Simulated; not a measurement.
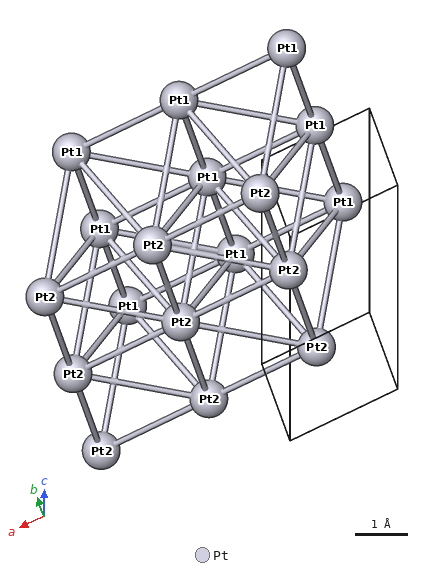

This is the input geometry for a relaxation of a crystal of Pt (built on the hcp type). Style: ball-and-stick. Shown: the cell of the calculation, repeated 3 × 3 × 1 with one cell outlined, from a free direction.

Computed with DFT r2SCAN, scalar-relativistic, plane waves, PAW.

Input file:
```yaml
crystal:
  lattice:
    - [2.7759424059, 0.0, 0.0]
    - [-1.3879712029, 2.404036643, 0.0]
    - [0.0, 0.0, 4.7193446884]
  atoms:
    - { symbol: Pt, position: [0.3333333333, 0.6666666667, 0.75] }
    - { symbol: Pt, position: [0.6666666667, 0.3333333333, 0.25] }
basis:
  ecutwfc: 600
  ecutrho_ratio: 5
kpoints:
  mp_grid: { grid: [18, 18, 10] }
hamiltonian:
  xc: r2scan
scf:
  occupations: { method: gaussian, width: 0.05 }
output:
  forces: true
  stress: true
  eigenvalues: true
relax:
  f_tol: 0.02
  max_steps: 40
  cell: { stress_tol: 0.2, fix: [volume] }
```

Question: What does the optimiser find from here?

Answer: The energy falls by 11.7 meV per cell of the calculation in 2 accepted moves (3 points after the start). All forces vanish by symmetry, so only the cell relaxes. The pressure goes from −5.87 to −5.30 GPa. The SCF was repeated once at an unchanged geometry on a basis and grid sized afresh for the cell, which shifted the energy by less than 0.05 meV per cell of the calculation at most. The atoms keep their places relative to the cell (all moves are under 0.005 Å). The drawn cell changes at constant volume: a = b 2.776 → 2.748 Å (−1.0 %), c 4.719 → 4.816 Å (+2.0 %). Among the contacts that change: Pt1–Pt2 2.852 → 2.884 Å, Pt1–Pt1 2.776 → 2.748 Å. The space group stays P6_3/mmc (No. 194). The run took roughly 80 core-seconds on a shared host.

Final geometry:

```xyz
2
Lattice="2.7480 0.0000 0.0000 -1.3740 2.3798 0.0000 0.0000 0.0000 4.8159" Properties=species:S:1:pos:R:3 pbc="T T T"
Pt    0.0000    1.5865    3.6119
Pt    1.3740    0.7933    1.2040
```

The end point in the same view:

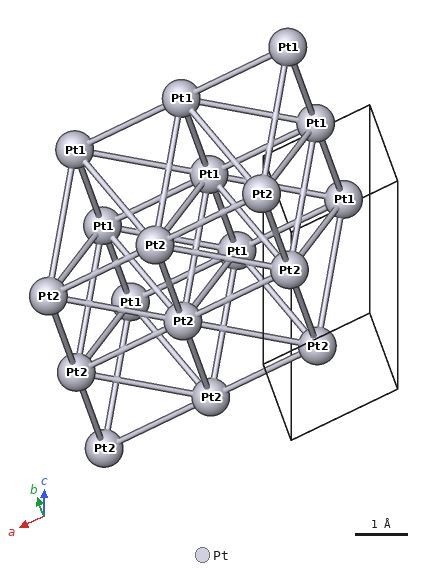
